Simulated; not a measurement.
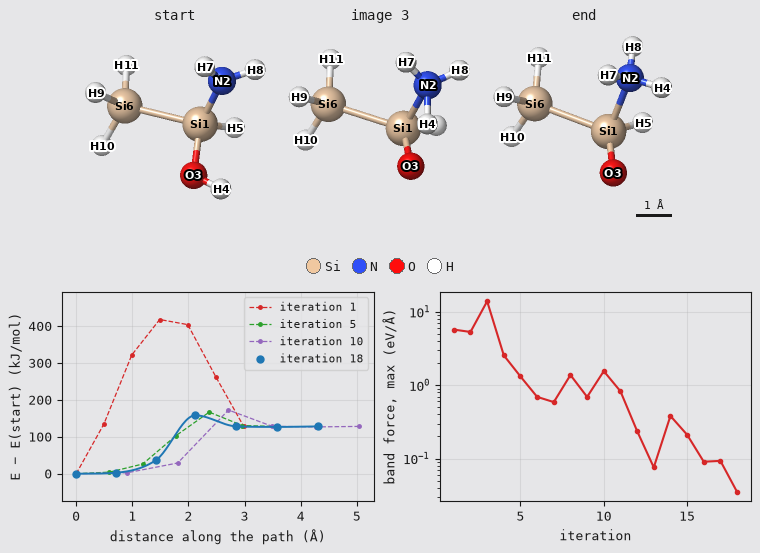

NEB run on Si$_{2}$NH$_{7}$O. Images are numbered from 0 (start) to 6 (end). The plot follows the band through its iterations. A ball-and-stick model, seen at a tilt.

The calculation used an electronic-structure code, RKS PBE0-D4/def2-SVP. Set-up: 5 movable images; climbing image.

Did the band converge, and can the barrier be trusted?

Answer. The run is converged, with reservations. The band converged in 18 iterations. The largest component of the band force went from 5.7 to 0.035 eV/Å. The climbing image converged on the top of the path. The largest force component is 0.59 eV/Å at the start and 0.76 eV/Å at the end; unless such forces sit on atoms held in place, that end is no minimum, and the barrier measured from it can be far off. The first iteration put the highest image at 418.0 kJ/mol. The highest point, image 3, lies 158.3 kJ/mol above the start and 30.0 kJ/mol above the end; the end is at +128.2 kJ/mol relative to the start.

The run behind this (11 atoms in its input) took 2.3 min of wall time on 4 threads of Arm Neoverse V1. Launch command: `dft run in.yaml --threads 4 --pin off --events-out ev --progress --plain --max-ram 9574MiB`. The host was shared, and the program was a development build.
